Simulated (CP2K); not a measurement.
# Fluoroform: bond lengths and angles

Fluoroform (CHF₃), its geometry optimised with PBE in CP2K. Hydrogen atoms carry no label.

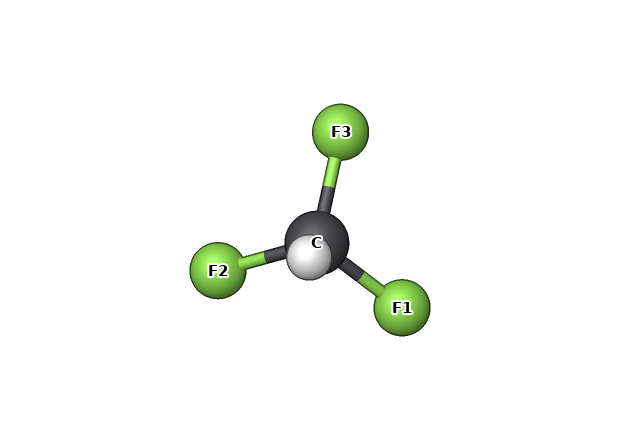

The atoms other than hydrogen don't lie in one plane. All three bonds without hydrogen measure 1.360 Å.

| bond | length (Å) |
| --- | --- |
| F1–C | 1.361 |
| C–F2 | 1.361 |
| C–F3 | 1.360 |

| angle | degrees |
| --- | --- |
| F1–C–F2 | 108.7 |
| F1–C–F3 | 108.2 |
| F2–C–F3 | 108.4 |

Cost of the run (CP2K, relaxation, PBE, CHF3, 5 atoms, basis TZV2P-MOLOPT): 56 s of wall time on 2 threads of Arm Neoverse V2, shared host.
